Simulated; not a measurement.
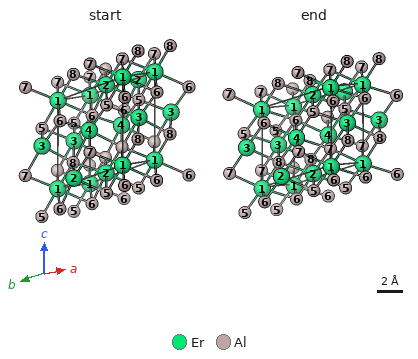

The structure of a crystal of ErAl (a generated structure, set up in P1) (coarse preliminary run) before (left) and after (right) a relaxation, at one scale.

Style: ball-and-stick. Shown: the cell of the calculation, from a free direction.

Computed with DFT PBE, scalar-relativistic, plane waves, PAW; 4f electrons in the core of a trivalent norm-conserving potential. Settings: plane-wave cutoff 770 eV; k-point mesh 6 × 4 × 4; occupations gaussian; smearing width 0.2 eV; no spin polarisation; cell and atoms relaxed; force threshold 0.025 eV/Å; at most 60 steps.

Question: Summarise the run.

Answer: The run was cut off at its time limit before the relaxation converged, so the last structure is only a point on the way. After 3 geometry steps the energy has fallen by 1.476 eV per cell of the calculation. Largest force component: 1.6 eV/Å at the start, 0.28 eV/Å at the end. Pressure: 0.60 GPa at the start and 0.36 GPa at the end. The largest move relative to the cell is that of Er4, 0.28 Å roughly along [−1 −1 −3]. Largest moves by element: Er 0.28 Å, Al 0.22 Å. The drawn cell changes as follows: a 4.198 → 4.199 Å (0.0 %), b 7.445 → 7.977 Å (+7.1 %), c 7.263 → 6.560 Å (−9.7 %), α 109.9° → 109.7°, β 89.8° → 95.4°, γ 87.9° → 85.7°; the volume changes by −3.5 %. Some distances before and after: Er2–Er4 4.298 → 3.554 Å, Er1–Er3 4.103 → 3.513 Å, Er4–Al7 3.360 → 2.984 Å, Er4–Al6 2.624 → 3.000 Å. Among the angles between lasting bonds that change: Er3–Al7–Er4 86.3° → 105.1°, Al5–Er1–Al6 89.9° → 108.5°, Al7–Er4–Al8 89.2° → 107.1°. The space group stays P1 (No. 1).

The PBE cell relaxation behind this (8 atoms in its input) was stopped at its time limit after 9.3 min of wall time on one thread of Intel Xeon at 2.5 GHz (Skylake/Cascade Lake), with a peak memory of 1 GiB. The command was `dft run input.yaml --threads 1 --pin off --max-ram 2560MiB --backend cpu --events-out ev --progress --plain --runs-dir out`. The host was shared, so the time is rough. The program was a development build.
